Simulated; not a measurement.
# Li on the Cd site in CdSe: how the atoms around it move

Li on the Cd site in CdSe, a crystal with space group P6₃mc: charge state −1, in a supercell of 72 atoms. The atoms were relaxed with PBE.

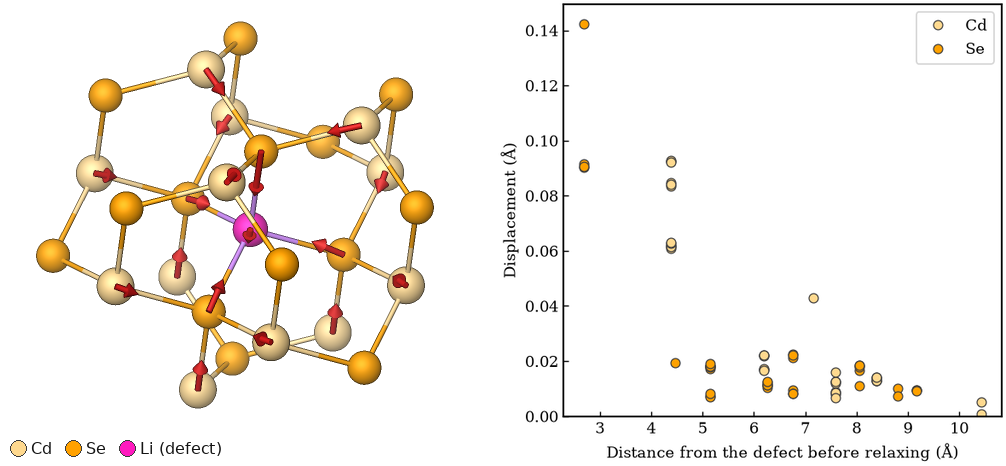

Left: the surroundings of the defect before relaxing, with arrows 11 times as long as the displacements. Right: how far each other atom moves.

The nearest neighbours of the Li atom are four Se. Their distance from it shrinks from 2.68 to 2.58 Å on average. The largest displacement of another atom is 0.14 Å; beyond 6.6 Å, half the shortest distance between a defect and its periodic image, no atom moves by more than 0.05 Å.

The run (relaxation of atoms, PBE, LiCd35Se36, 72 atoms, charge -1, k-mesh 1×1×1, cutoff 420 eV) took 3.9 min on 4 threads of Arm Neoverse V1, shared host.
